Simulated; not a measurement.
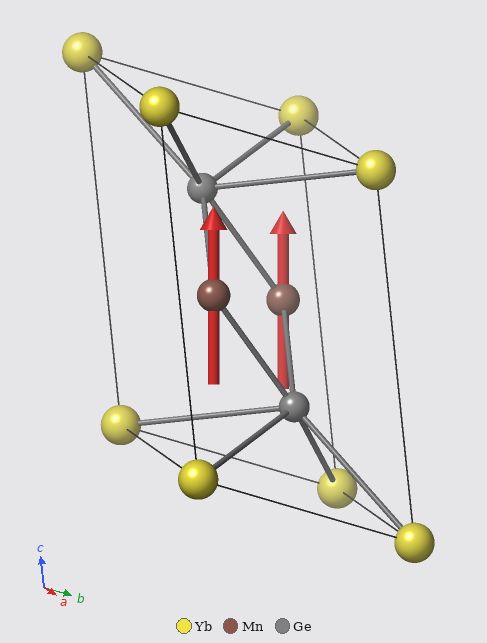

The crystal in a ball-and-stick representation, seen slightly off an axis. Lines trace the edges of the cell (the run's own, in a reduced setting). Arrows are the site magnetic moments above 0.25 μB; longer means larger, and red and blue are up and down (without spin-orbit coupling the axis itself is arbitrary).

This is the state reached for YbMn$_{2}$Ge$_{2}$. Setup: DFT PBE+U, scalar-relativistic, plane waves, PAW; E_cut = 420 eV, k-points about 0.28 Å⁻¹ apart, Gaussian smearing of 0.05 eV, U_eff = 7.00 eV on Yb f, collinear spins.

### Describe the spin arrangement.

Ferromagnetic (within this cell). Site moments: 2 Mn +2.2 μB. The net spin moment of the whole cell is 4.3 μB.

Origin of the cell: a structure type known for this compound. Earlier steps of the study, as a rule a relaxation of our own, may have changed the cell and positions, so they can lie some per cent off the listed ones. An electronic-structure calculation with the program was run on it.

Cost: the PBE+U single point behind this (5 atoms in its input) took 20 s on 4 threads of Arm Neoverse V2, with a peak memory of 0.91 GiB. Command: `dft run input.yaml --threads 4 --pin off --max-ram 7168MiB --backend cpu --events-out ev --progress --plain --runs-dir out`. The host was shared, so the time is rough. The program was a development build.
